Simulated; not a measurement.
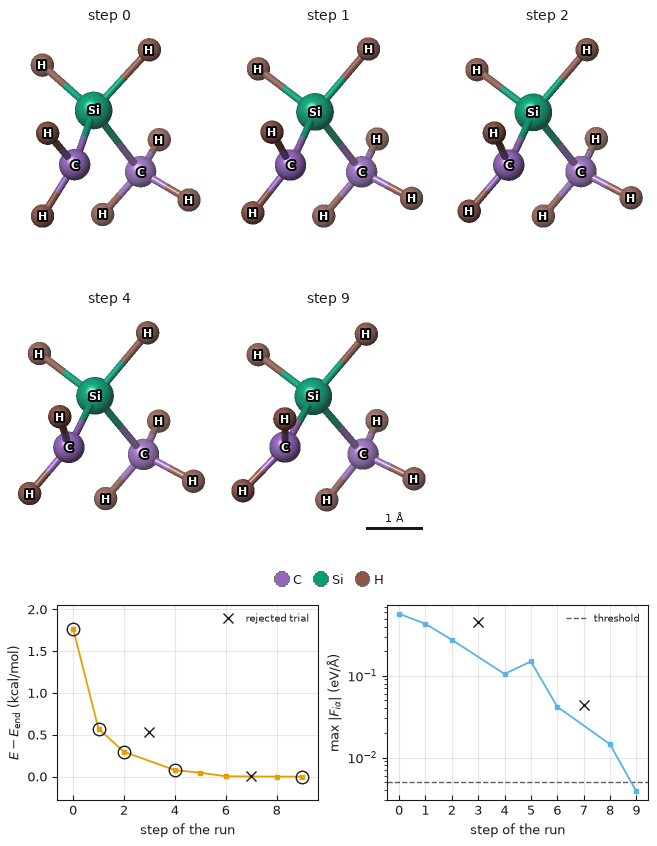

Frames of a relaxation of C2H7Si (charge −1), marked on the history of the run. Style: ball-and-stick. Shown from a free direction.

Computed with RKS PBE0-D4/def2-TZVPD. Set-up: force threshold 0.005 eV/Å; at most 200 steps.

### What happens along the run?

The energy falls by 1.77 kcal/mol in 7 accepted moves (9 points after the start). Largest force component: 0.57 eV/Å at the start, 0.0038 eV/Å at the end. The line search rejected the trial steps at points 3, 7 of the run, counted from 0. The atom that moves furthest after the best rigid fit is an H atom (0.37 Å). By element the largest moves are H 0.37 Å, C 0.17 Å, Si 0.06 Å. Among the contacts that change: C–Si 1.799 → 1.771 Å, C–H 1.100 → 1.092 Å, H–Si 1.507 → 1.515 Å, H–Si 1.541 → 1.546 Å. Among the angles between lasting bonds that change: C–Si–H 131.9° → 123.3°, Si–C–H 115.5° → 120.7°, H–C–H 108.0° → 113.1°. Among other motions, groups turn about C–Si by about 25°. Cost: 45 s on 2 threads of Arm Neoverse V1 (shared host). From step 0 to 1: an H atom moves most (0.17 Å), energy −1.20 kcal/mol. From step 1 to 2: an H atom moves most (0.06 Å), energy −0.27 kcal/mol. From step 2 to 4: an H atom moves most (0.06 Å), energy −0.22 kcal/mol. From step 4 to 9: H atoms move most (0.12 Å), energy −0.08 kcal/mol.

| step | E − E(0), kcal/mol | largest force component, eV/Å | note |
| --- | --- | --- | --- |
| 0 | 0.00 | 0.5732 |  |
| 1 | -1.20 | 0.4313 |  |
| 2 | -1.47 | 0.2758 |  |
| 3 | -1.23 | 0.4533 | rejected |
| 4 | -1.69 | 0.1052 |  |
| 5 | -1.72 | 0.1495 |  |
| 6 | -1.77 | 0.0418 |  |
| 7 | -1.77 | 0.0441 | rejected |
| 8 | -1.77 | 0.0145 |  |
| 9 | -1.77 | 0.0038 |  |
